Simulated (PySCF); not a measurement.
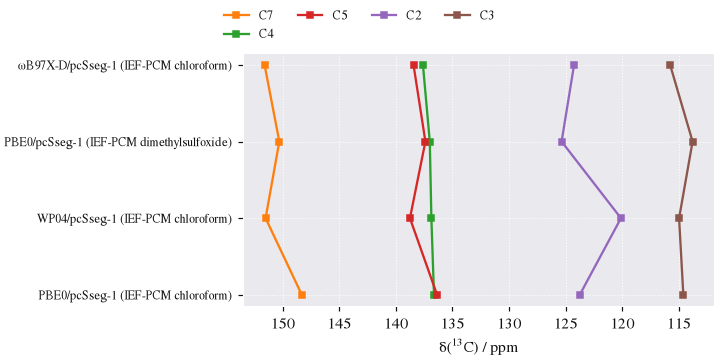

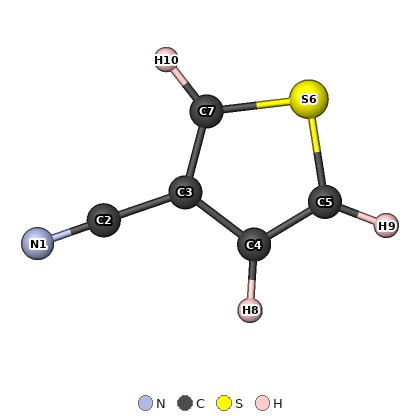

GIAO ¹³C shifts of C₅H₃NS (3-cyanothiophene), SMILES N#Cc1ccsc1 at several levels, one geometry, PySCF, at a PBE0-D3(BJ)/def2-SVP geometry (no frequency check); values of one conformer, averaged over methyl-type rotors and exact or near symmetry; each against TMS at the same level.

Which of the plotted signals depends most on the level, and by how much?

That of C2: from 120.1 ppm (WP04/pcSseg-1 (IEF-PCM chloroform)) to 125.3 ppm (PBE0/pcSseg-1 (IEF-PCM dimethylsulfoxide)), a spread of 5.2 ppm. The steadiest, C4, moves by 1.0 ppm.

Do all levels give the signals in the same order?

No, some signals change places between levels.

Cost: 4 timed runs behind this (inputs of 10 atoms) took 24 to 29 s of wall time each, on one thread (processor not recorded).
